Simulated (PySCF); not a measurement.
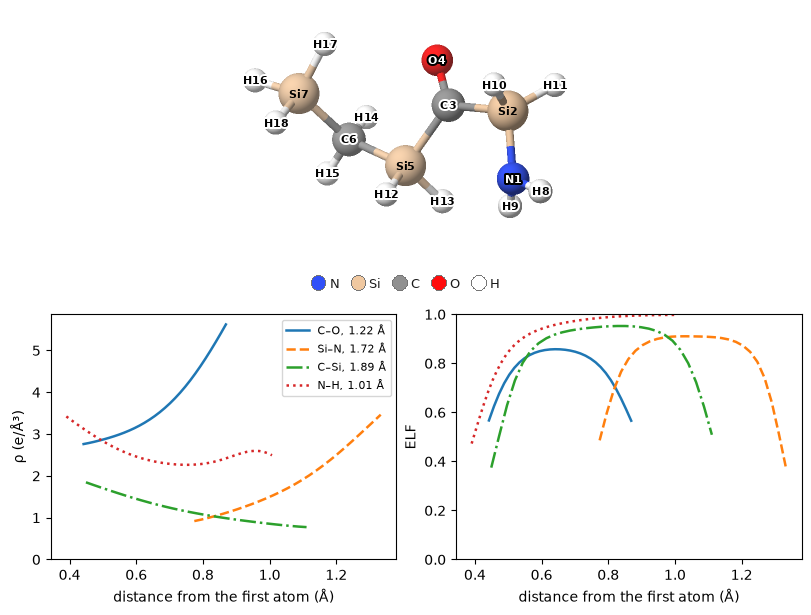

Figure. C2H11NOSi3 (SMILES N[SiH2]C(=O)[SiH2]C[SiH3]). Total electron density and electron localisation function along straight lines between neighbouring atoms. The curves leave out the atomic cores. The structure is drawn too.

Geometry: GFN2-xTB.

Computed with PySCF 2.14.0, PBE0/pcSseg-1, SCF density, gas phase, non-relativistic.

Input file:

```
{"job": {"kind": "nmr", "xc": "PBE0", "basis": "pcSseg-1"}, "charge": 0, "multiplicity": 1}
N     -3.051698     0.715710    -1.067502
Si    -2.523666     0.519909     0.557878
C     -0.728872    -0.164079     0.422513
O     -0.138948    -0.412598     1.460277
Si     0.185969    -0.464093    -1.250572
C      1.958530    -1.006248    -0.878584
Si     3.021566     0.294661     0.017883
H     -3.954720     1.125598    -1.242487
H     -2.859786     0.000805    -1.750391
H     -2.499557     1.856197     1.146183
H     -3.289577    -0.406921     1.402723
H      0.120052     0.772178    -2.032914
H     -0.571313    -1.516144    -1.953598
H      1.925914    -1.902239    -0.258287
H      2.452575    -1.296355    -1.806689
H      4.392203    -0.220538     0.134608
H      2.496323     0.588981     1.345519
H      3.056246     1.521492    -0.787735
```

Command:

```sh
OMP_NUM_THREADS=1 python probes_run.py task.json out
```

Q: Compare the contacts.

A: C–O (1.22 Å): ρ is about 3.2 e/Å³ halfway; the ELF peaks at about 0.85 between the atoms (a short, multiple covalent bond).
Si–N (1.72 Å): ρ at the midpoint is about 1.1 e/Å³; the ELF peaks at about 0.90 between the atoms; a shared but strongly polarised pair.
C–Si (1.89 Å): the density is about 0.91 e/Å³ at the midpoint; the ELF peaks at about 0.95 between the atoms; a shared electron pair.
N–H (1.01 Å): ρ is about 2.8 e/Å³ halfway; the ELF climbs to about 1 towards the hydrogen, as it does in any bond to H: a covalent bond by its length.

Timing: the PBE0/pcSseg-1 NMR shielding run behind this (18 atoms in its input) took 72 s of wall time on one thread of Intel Xeon at 2.7 GHz, with a peak memory of 0.91 GiB. The host was shared with other jobs, which can slow a run.
